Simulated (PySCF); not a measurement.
CH$_{2}$AlNO: molecular dynamics (part 1 of 3)

- system: CH$_{2}$AlNO, SMILES O=C=[N][AlH2]
- method: HF/def2-SVP, RHF, dispersion D3(BJ) (PySCF 2.14.0)

The geometry comes from this level: PBE0-D4/def2-TZVP. Figures and captions count atoms from 1; the log counts them from 0 in places.

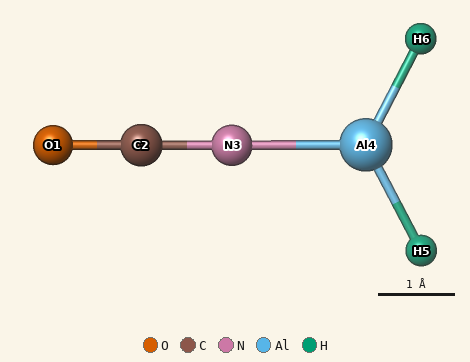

**Figure 1.** The input geometry (ball-and-stick view, seen on its broad side; atoms are numbered from 1 in the order of the input). Sticks mark near contacts.

Input file (job.py)
```python
import numpy
from pyscf import gto, scf
from pyscf import md

mol = gto.M(
    atom='geometry.xyz',
    verbose=0,
    basis='def2-svp',
    spin=0,
    max_memory=1860,
)

mf = scf.RHF(mol)
mf = mf.density_fit(auxbasis='cc-pvdz-jkfit')
mf.disp = 'd3bj'
veloc = md.distributions.MaxwellBoltzmannVelocity(mol, T=800, rng=numpy.random.default_rng(344))
frames = []
dyn = md.integrators.NVTBerendson(mf.nuc_grad_method().as_scanner(), dt=41.3, steps=40, veloc=veloc, T=800, taut=500, incore_anyway=True, frames=frames)
dyn.run()
print('time (au)  E_pot  E_kin  E_tot')
for f in frames:
    print('%8.1f %15.8f %12.8f %15.8f' % (f.time, f.epot, f.ekin, f.etot))
```

File geometry.xyz
```
6
CH2AlNO
O      1.702300    -2.146700     0.966300
C      1.019700    -1.287700     0.572500
N      0.319600    -0.406900     0.168300
Al    -0.716100     0.900800    -0.422500
H     -1.263800     0.785800    -1.894800
H     -1.019700     2.090500     0.564100
```

Launched with:
```bash
OMP_NUM_THREADS=1 python job.py
```

The program's output
```
x                y                z
0 O     3.2168807818    -4.0566750716     1.8260423542
1 C     1.9269537292    -2.4334003306     1.0818682063
2 N     0.6039564694    -0.7689295601     0.3180409068
3 Al    -1.3532328778     1.7022652930    -0.7984092876
4 H    -2.3882358762     1.4849467887    -3.5806530608
5 H    -1.9269537292     3.9504724634     1.0659945069
         x                y                z
0 O    -0.0002938997    -0.0000470989    -0.0001485320
1 C    -0.0006666173    -0.0001151553     0.0003691835
2 N    -0.0002952290     0.0003113751    -0.0001349131
3 Al    -0.0001332344     0.0006398168    -0.0000191576
4 H     0.0004480328     0.0000236253    -0.0008457120
5 H    -0.0005200863     0.0001847149     0.0012521964
         x                y                z
0 O     3.2040114891    -4.0576711504     1.8194845932
1 C     1.8997284745    -2.4384760495     1.0972386971
2 N     0.5924597656    -0.7569407793     0.3128696280
3 Al    -1.3587572011     1.7286841310    -0.7992172551
4 H    -2.3695152269     1.4863417910    -3.6143264334
5 H    -1.9483704930     3.9573236242     1.1165862060
         x                y                z
0 O    -0.0003307374    -0.0000021164    -0.0001676548
1 C    -0.0006559175    -0.0001213331     0.0003683811
2 N    -0.0002589901     0.0002637003    -0.0001116546
3 Al    -0.0001347236     0.0006402777    -0.0000201172
4 H     0.0004695450     0.0000593373    -0.0007460202
5 H    -0.0005138588     0.0001259159     0.0011679804
         x                y                z
0 O     3.1895673228    -4.0568498506     1.8121968323
1 C     1.8727857450    -2.4434204447     1.1122904217
2 N     0.5825681523    -0.7471522594     0.3088200732
3 Al    -1.3643588245     1.7551416875    -0.8000706341
4 H    -2.3494591942     1.4898470713    -3.6422620446
5 H    -1.9693900056     3.9608710445     1.1624504515
         x                y                z
0 O    -0.0003685138     0.0000394706    -0.0001830825
1 C    -0.0006518483    -0.0001089586     0.0003535070
2 N    -0.0002191123     0.0002068462    -0.0000815181
3 Al    -0.0001364473     0.0006404308    -0.0000210703
4 H     0.0005080909     0.0001242644    -0.0005769636
5 H    -0.0005011476     0.0000317039     0.0010276437
         x                y                z
0 O     3.1735550375    -4.0544090328     1.8043534273
1 C     1.8458553506    -2.4474811232     1.1264548883
2 N     0.5743508520    -0.7398456171     0.3061324254
3 Al    -1.3700341190     1.7816136315    -0.8009586457
4 H    -2.3275231852     1.4966118381    -3.6620105770
5 H    -1.9897886929     3.9599438484     1.2015175814
         x                y                z
0 O    -0.0004051780     0.0000752305    -0.0001939323
1 C    -0.0006532722    -0.0000799806     0.0003258211
2 N    -0.0001798469     0.0001461514    -0.0000469715
3 Al    -0.0001377009     0.0006395397    -0.0000214926
4 H     0.0005553705     0.0002147546    -0.0003616370
5 H    -0.0004845546    -0.0000821263     0.0008455307
         x                y                z
0 O     3.1560577530    -4.0506280336     1.7961579866
1 C     1.8187579531    -2.4500351038     1.1392369170
2 N     0.5676942145    -0.7350650536     0.3049353757
3 Al    -1.3757471466     1.8080337606    -0.8018481463
4 H    -2.3035281956     1.5076079924    -3.6721706336
5 H    -2.0094642913     3.9540789264     1.2323786603
         x                y                z
0 O    -0.0004392618     0.0001036942    -0.0001997431
1 C    -0.0006573415    -0.0000386013     0.0002876781
2 N    -0.0001456740     0.0000876208    -0.0000108841
3 Al    -0.0001377270     0.0006366369    -0.0000208668
4 H     0.0006026328     0.0003259986    -0.0001267880
5 H    -0.0004673917    -0.0001979858     0.0006390455
         x                y                z
0 O     3.1372106155    -4.0458294029     1.7878267302
1 C     1.7914670646    -2.4506749884     1.1502573104
2 N     0.5622978188    -0.7325958911     0.3052318780
3 Al    -1.3814296180     1.8342888230    -0.8026851633
4 H    -2.2776614885     1.5235848830    -3.6725009901
5 H    -2.0284605757     3.9435625452     1.2543920540
         x                y                z
0 O    -0.0004698659     0.0001242705    -0.0002004149
1 C    -0.0006599370     0.0000092205     0.0002422803
2 N    -0.0001209666     0.0000375102     0.0000236566
3 Al    -0.0001357994     0.0006306709    -0.0000187306
4 H     0.0006414232     0.0004523021     0.0000991474
5 H    -0.0004534193    -0.0002980322     0.0004273974
         x                y                z
0 O     3.1171742397    -4.0403440917     1.7795727570
1 C     1.7641452062    -2.4492720667     1.1592867017
2 N     0.5576836824    -0.7319609148     0.3068930655
3 Al    -1.3869851574     1.8602246099    -0.8033981841
4 H    -2.2504475416     1.5450380185    -3.6639657415
5 H    -2.0469867751     3.9294154266     1.2677477125
         x                y                z
0 O    -0.0004966413     0.0001370860    -0.0001961617
1 C    -0.0006563988     0.0000564745     0.0001934039
2 N    -0.0001096795     0.0000018777     0.0000535554
3 Al    -0.0001313177     0.0006207649    -0.0000147110
4 H     0.0006642440     0.0005874495     0.0002876332
5 H    -0.0004467065    -0.0003654466     0.0002305538
         x                y                z
0 O     3.0961083253    -4.0344840938     1.7715922884
1 C     1.7371431661    -2.4460011301     1.1662635163
2 N     0.5532206849    -0.7324404923     0.3096641493
3 Al    -1.3922975381     1.8856636399    -0.8039026520
4 H    -2.2226883151     1.5722025078    -3.6486963213
5 H    -2.0654302325     3.9133179989     1.2734728064
         x                y                z
0 O    -0.0005197305     0.0001427492    -0.0001874524
1 C    -0.0006425396     0.0000961930     0.0001449457
2 N    -0.0001149582    -0.0000140506     0.0000760340
3 Al    -0.0001238999     0.0006064875    -0.0000085538
4 H     0.0006653586     0.0007253700     0.0004124072
5 H    -0.0004513933    -0.0003859971     0.0000676003
         x                y                z
0 O     3.0741517999    -4.0285275437     1.7640557515
1 C     1.7109568291    -2.4413093669     1.1712850727
2 N     0.5481676315    -0.7331240009     0.3131870356
3 Al    -1.3972413915     1.9104286541    -0.8041062545
4 H    -2.1953702455     1.6050829616    -3.6298273435
5 H    -2.0843523773     3.8974632181     1.2733435527
         x                y                z
0 O    -0.0005395980     0.0001420451    -0.0001749016
1 C    -0.0006157359     0.0001229150     0.0001002260
2 N    -0.0001386580    -0.0000067093     0.0000890776
3 Al    -0.0001134442     0.0005879887    -0.0000001483
4 H     0.0006416990     0.0008610885     0.0004531180
5 H    -0.0004711606    -0.0003499895    -0.0000458444
         x                y                z
0 O     3.0514161979    -4.0227192272     1.7571060866
1 C     1.6861449272    -2.4358207169     1.1745647174
2 N     0.5417363588    -0.7329961933     0.3170419901
3 Al    -1.4016935405     1.9343637227    -0.8039149330
4 H    -2.1695396848     1.6435220396    -3.6111668884
5 H    -2.1044540380     3.8843301667     1.2696757513
         x                y                z
0 O    -0.0005567565     0.0001356194    -0.0001591224
1 C    -0.0005758033     0.0001341874     0.0000611921
2 N    -0.0001808739     0.0000249570     0.0000919024
3 Al    -0.0001001459     0.0005659400     0.0000104480
4 H     0.0005936545     0.0009916504     0.0003997329
5 H    -0.0005083660    -0.0002542621    -0.0001007324
         x                y                z
0 O     3.0279955071    -4.0172844070     1.7508641685
1 C     1.6632215176    -2.4301849447     1.1763580297
2 N     0.5331728051    -0.7310550136     0.3208059347
3 Al    -1.4055436996     1.9573462749    -0.8032400892
4 H    -2.1461550324     1.6872928750    -3.5966886411
5 H    -2.1264969910     3.8763843546     1.2649926264
         x                y                z
0 O    -0.0005714577     0.0001237578    -0.0001405916
1 C    -0.0005253559     0.0001315852     0.0000278169
2 N    -0.0002396193     0.0000788911     0.0000852774
3 Al    -0.0000844758     0.0005413098     0.0000229813
4 H     0.0005254717     0.0011165275     0.0002565050
5 H    -0.0005629864    -0.0001036855    -0.0000972679
         x                y                z
0 O     3.0039919233    -4.0124487866     1.7454386310
1 C     1.6425465546    -2.4249006902     1.1768731901
2 N     0.5218507723    -0.7264491577     0.3241190152
3 Al    -1.4087040406     1.9792860820    -0.8020077571
4 H    -2.1259317037     1.7361807088    -3.5898799878
5 H    -2.1511753000     3.8757254840     1.2616036601
         x                y                z
0 O    -0.0005834136     0.0001063578    -0.0001195842
1 C    -0.0004694294     0.0001207423    -0.0000019984
2 N    -0.0003107541     0.0001498111     0.0000715326
3 Al    -0.0000671319     0.0005150373     0.0000369713
4 H     0.0004449729     0.0012369702     0.0000439345
5 H    -0.0006315828     0.0000883626    -0.0000461041
         x                y                z
0 O     2.9795499594    -4.0084526555     1.7409341246
1 C     1.6242409983    -2.4201587329     1.1761920876
2 N     0.5073683830    -0.7186149860     0.3267458606
3 Al    -1.4111182065     2.0001139880    -0.8001700621
4 H    -2.1092053372     1.7900085110    -3.5930404019
5 H    -2.1789424152     3.8837218161     1.2611642324
         x                y                z
0 O    -0.0005916901     0.0000831772    -0.0000962425
1 C    -0.0004144130     0.0001101520    -0.0000318212
2 N    -0.0003882105     0.0002297036     0.0000541791
3 Al    -0.0000489895     0.0004877600     0.0000516928
4 H     0.0003625107     0.0013542224    -0.0002026214
5 H    -0.0007066878     0.0003008688     0.0000327243
         x                y                z
0 O     2.9548752500    -4.0055441815     1.7374494608
1 C     1.6081457986    -2.4157568830     1.1742316856
2 N     0.4896251021    -0.7073812722     0.3286164626
3 Al    -1.4127707027     2.0197754389    -0.7977166982
4 H    -2.0958393957     1.8485958070    -3.6066997514
5 H    -2.2098380259     3.9007008437     1.2643201340
         x                y                z
0 O    -0.0005951303     0.0000544025    -0.0000708392
1 C    -0.0003666595     0.0001089078    -0.0000654680
2 N    -0.0004646791     0.0003089708     0.0000372308
3 Al    -0.0000310728     0.0004598993     0.0000662121
4 H     0.0002893976     0.0014676805    -0.0004384317
5 H    -0.0007773683     0.0005077013     0.0001133669
         x                y                z
0 O     2.9302079720    -4.0039421701     1.7350608750
1 C     1.5938414180    -2.4111292319     1.1707641613
2 N     0.4688420453    -0.6929983503     0.3298326481
3 Al    -1.4136944365     2.0382440343    -0.7946804436
4 H    -2.0852115087     1.9116932485    -3.6293905819
5 H    -2.2433936781     3.9258151074     1.2705634352
         x                y                z
0 O    -0.0005934250     0.0000213648    -0.0000441274
1 C    -0.0003310601     0.0001239435    -0.0001056004
2 N    -0.0005329810     0.0003782818     0.0000243753
3 Al    -0.0000144932     0.0004321202     0.0000795454
4 H     0.0002359710     0.0015745244    -0.0006189303
5 H    -0.0008315430     0.0006822953     0.0001698964
         x                y                z
0 O     2.9057525733    -4.0037756435     1.7337966702
1 C     1.5807412283    -2.4054970542     1.1654902679
2 N     0.4455058674    -0.6760677690     0.3306342102
3 Al    -1.4139704268     2.0555455878    -0.7911320707
4 H    -2.0763061310     1.9789321733    -3.6579337123
5 H    -2.2786716946     3.9571800504     1.2783838574
         x                y                z
0 O    -0.0005880326    -0.0000130457    -0.0000175026
1 C    -0.0003097110     0.0001577080    -0.0001527389
2 N    -0.0005876875     0.0004306226     0.0000181985
3 Al    -0.0000002790     0.0004055851     0.0000908911
4 H     0.0002095294     0.0016706369    -0.0007106890
5 H    -0.0008591806     0.0008036162     0.0001827100
         x                y                z
0 O     2.8816010181    -4.0050205280     1.7336141009
1 C     1.5682406098    -2.3980930412     1.1581387197
2 N     0.4202636171    -0.6574029514     0.3313369382
3 Al    -1.4137175012     2.0717698242    -0.7871673533
4 H    -2.0678917468     2.0497886162    -3.6881363595
5 H    -2.3144138110     3.9922422701     1.2856663019
         x                y                z
0 O    -0.0005821166    -0.0000445559     0.0000071284
1 C    -0.0003012442     0.0002073326    -0.0002050587
2 N    -0.0006259813     0.0004624516     0.0000197730
3 Al     0.0000108264     0.0003816786     0.0000997794
4 H     0.0002130355     0.0017514962    -0.0006984990
5 H    -0.0008545328     0.0008604057     0.0001428282
         x                y                z
0 O     2.8576841118    -4.0074548596     1.7343853009
1 C     1.5558658896    -2.3883764980     1.1485574808
2 N     0.3938152577    -0.6378806825     0.3322669711
3 Al    -1.4130764373     2.0870628187    -0.7828927589
4 H    -2.0587146597     2.1235625288    -3.7156124894
5 H    -2.3492350123     4.0282283242     1.2901779427
         x                y                z
0 O    -0.0005796552    -0.0000682154     0.0000276507
1 C    -0.0003013987     0.0002656507    -0.0002589239
2 N    -0.0006474726     0.0004735390     0.0000287565
3 Al     0.0000184599     0.0003615742     0.0001060700
4 H     0.0002452600     0.0018127629    -0.0005857599
5 H    -0.0008166678     0.0008518707     0.0000524788
         x                y                z
0 O     2.8337658119    -4.0106499051     1.7358959378
1 C     1.5433681219    -2.3761706041     1.1367714028
2 N     0.3668318826    -0.6183248300     0.3337100266
3 Al    -1.4121941265     2.1016082138    -0.7784140837
4 H    -2.0476520191     2.1993842403    -3.7364753433
5 H    -2.3818081341     4.0625416647     1.2899970401
         x                y                z
0 O    -0.0005843194    -0.0000793937     0.0000420975
1 C    -0.0003045792     0.0003234350    -0.0003098404
2 N    -0.0006534798     0.0004660391     0.0000438114
3 Al     0.0000226179     0.0003459888     0.0001098710
4 H     0.0003019347     0.0018508394    -0.0003902012
5 H    -0.0007488325     0.0007857520    -0.0000771577
         x                y                z
0 O     2.8094794262    -4.0140046103     1.7378582218
1 C     1.5307389744    -2.3616940316     1.1229965296
2 N     0.3399050316    -0.5994337841     0.3358812833
3 Al    -1.4112105222     2.1156059080    -0.7738287182
4 H    -2.0338059095     2.2762515119    -3.7478029795
5 H    -2.4110115605     4.0930506239     1.2838126490
         x                y                z
0 O    -0.0005985507    -0.0000747602     0.0000489841
1 C    -0.0003055985     0.0003718234    -0.0003534503
2 N    -0.0006462924     0.0004434632     0.0000630743
3 Al     0.0000235848     0.0003351345     0.0001114554
4 H     0.0003771087     0.0018633981    -0.0001384455
5 H    -0.0006574177     0.0006755619    -0.0002291714
         x                y                z
0 O     2.7843930929    -4.0168166588     1.7399364914
1 C     1.5181601846    -2.3454999667     1.1076163024
2 N     0.3135210865    -0.5817448261     0.3389128404
3 Al    -1.4102486883     2.1292524969    -0.7692204469
4 H    -2.0165454081     2.3530905755    -3.7478953120
5 H    -2.4360366223     4.1182668208     1.2710933526
```

The PySCF run behind this (6 atoms in its input) took 15 s (wall time) on one thread of Intel Xeon 6975P-C (Granite Rapids). The host was shared with other jobs, which can slow a run.
